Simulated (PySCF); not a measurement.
## Excited-state calculation, with input and output: AsH₃Se₂O

The run: excited-state calculation of AsH₃Se₂O. Method and program: TDDFT CAM-B3LYP/def2-SVPD, vertical, gas phase, core orbitals frozen in the response (PySCF 2.14.0).

The geometry comes from this level: PBE0-D3(BJ)/def2-SVP.

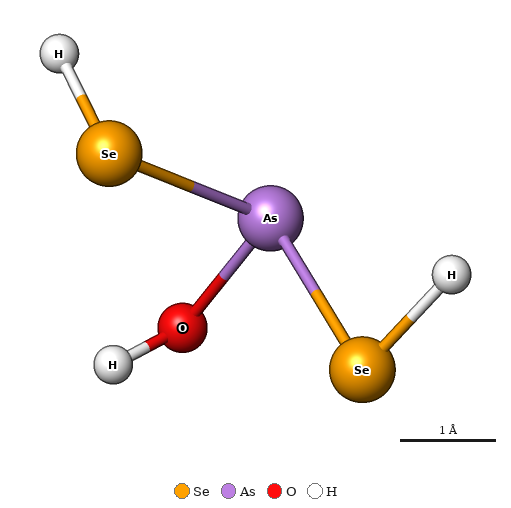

*The input geometry (ball-and-stick view, seen at a tilt).*

Bond lengths as drawn: As–O 1.78 Å, As–Se 2.39 to 2.41 Å, H–O 0.97 Å and H–Se 1.47 to 1.48 Å.

## Results in brief

- outcome: converged
- total energy: −7115.493191 hartree
- HOMO: −8.16 eV
- LUMO: −0.52 eV
- dipole moment: 1.07 D
- mean polarisability: 97.52 a.u.
- vertical ionisation energy: 8.97 eV
- vertical electron affinity: −0.11 eV
- lowest singlet excitation: 4.21 eV
- hardware: 1 CPU thread, shared host
- wall time: 1.7 min
- peak memory: 0.84 GiB

## Notes

Spin–orbit coupling is left out, which matters for the heavy atoms.

## Input
```
{"job": {"kind": "uv", "xc": "CAM-B3LYP", "basis": "def2-SVPD", "nstates": 6, "ntriplets": 2, "ip": true}, "charge": 0, "multiplicity": 1}
Se     1.306182    -0.901413     0.905821
As     0.008850     0.024206    -0.880438
Se    -2.089299    -0.362041     0.230711
O      0.159897     1.759072    -0.506644
H      2.583908    -0.763419     0.178172
H     -2.238653    -1.685494    -0.396984
H      0.310708     1.902354     0.438574
```

The first line tells a small driver script what to run in PySCF; the rest is the geometry in Å.

Launched with:
```bash
OMP_NUM_THREADS=1 python <driver script> task.json out
```

## Log
```
coarse grid: 34592 points
cycle   1  E = -7115.3815184995  dE = -2.227e+00  |g| = 7.466e-01  |ddm| = 3.068e+00
cycle   2  E = -7115.2611242287  dE =  1.204e-01  |g| = 1.107e+00  |ddm| = 1.695e+00
cycle   3  E = -7115.4905442163  dE = -2.294e-01  |g| = 1.059e-01  |ddm| = 9.907e-01
cycle   4  E = -7115.4928018125  dE = -2.258e-03  |g| = 4.228e-02  |ddm| = 1.680e-01
cycle   5  E = -7115.4932131021  dE = -4.113e-04  |g| = 1.248e-02  |ddm| = 6.250e-02
cycle   6  E = -7115.4932495418  dE = -3.644e-05  |g| = 2.267e-03  |ddm| = 2.109e-02
cycle   7  E = -7115.4932527239  dE = -3.182e-06  |g| = 7.087e-04  |ddm| = 7.110e-03
final grid: 66552 points
cycle   8  E = -7115.4931913342  dE = -3.900e-07  |g| = 4.264e-04  |ddm| = 2.751e-03
cycle   9  E = -7115.4931913962  dE = -6.200e-08  |g| = 3.091e-04  |ddm| = 1.219e-03
cycle  10  E = -7115.4931914119  dE = -1.572e-08  |g| = 5.163e-05  |ddm| = 3.507e-04
cycle  11  E = -7115.4931914154  dE = -3.503e-09  |g| = 4.771e-05  |ddm| = 3.131e-04
cycle  12  E = -7115.4931914160  dE = -6.421e-10  |g| = 8.937e-06  |ddm| = 9.854e-05
```

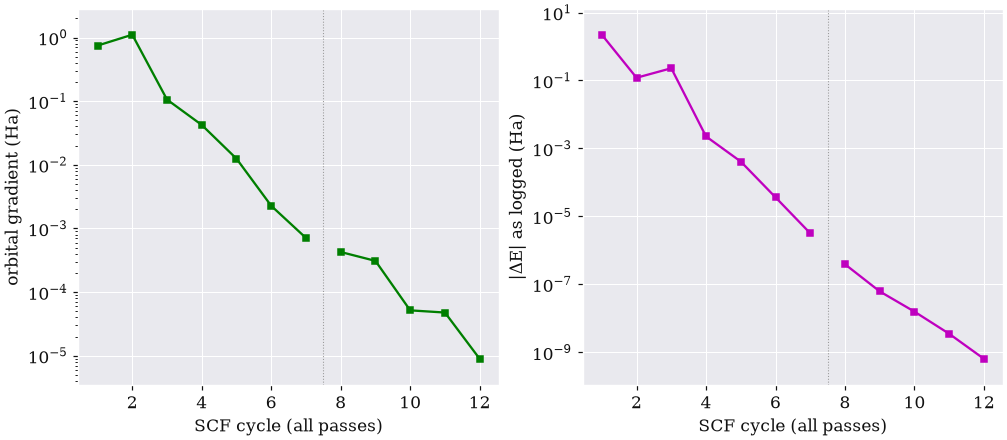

*Convergence of the self-consistent field: orbital gradient and size of the energy change against the SCF cycle. The dotted line marks the change from a coarse to the final integration grid.*

The first 7 cycles use a coarse grid, the final grid takes over at cycle 8, and the field converges after 12 cycles in all.

```
converged SCF energy = -7115.4931914160

Static polarisability (au): isotropic 97.524, principal 77.513 93.475 121.583

Singlet excitations
state   eV       nm        f      main configurations
  1   4.2094    294.5   0.00898   H->L 0.77, H->L+1 0.08
  2   4.6045    269.3   0.01008   H->L+1 0.36, H-1->L+1 0.28, H-1->L 0.22
  3   5.0362    246.2   0.02032   H->L+1 0.45, H-1->L 0.33, H-1->L+1 0.10
  4   5.2257    237.3   0.01474   H-1->L+1 0.47, H-1->L 0.30, H->L 0.09
  5   5.4458    227.7   0.03301   H->L+2 0.51, H->L+4 0.14, H->L+3 0.11
  6   5.4790    226.3   0.00181   H->L+3 0.64, H->L+2 0.16

Triplet excitations (Tamm-Dancoff, eV): 3.6957 3.9953
Vertical ionisation energy (delta-SCF) = 8.9710 eV
Vertical electron affinity (delta-SCF) = -0.1101 eV
```

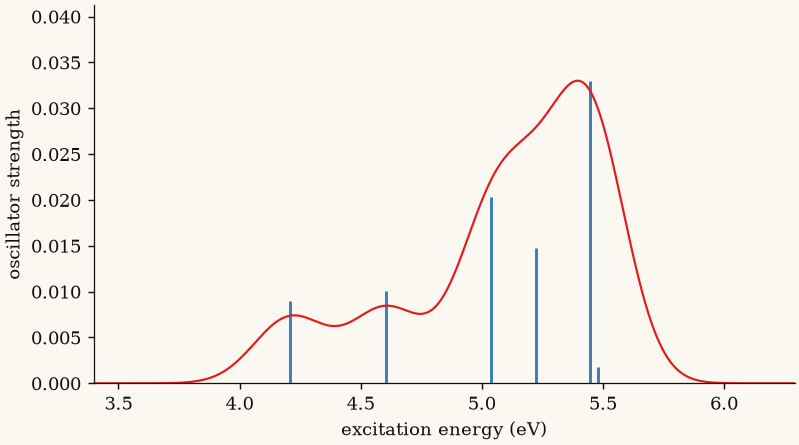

*Computed excitations as sticks (degenerate states added up, dark ones marked on the axis), with a Gaussian envelope of 0.35 eV full width at half maximum, scaled to the tallest.*

Of the 6 states the lowest lies at 4.21 eV (f = 0.009); the strongest line is at 5.45 eV, or 228 nm (f = 0.033).

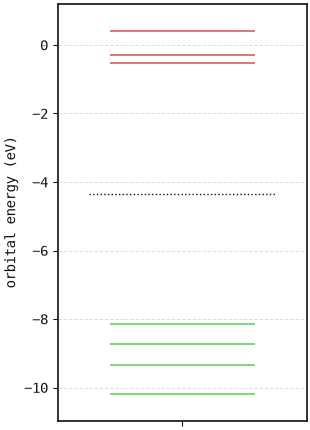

*Orbital energies near the frontier; the dotted line parts filled from empty levels, and levels within 0.02 eV of each other stand side by side.*

Highest filled −8.16 eV, lowest empty −0.52 eV, 7.64 eV apart.

Hardware: one thread of Intel Xeon 6975P-C. The machine was shared with other jobs.
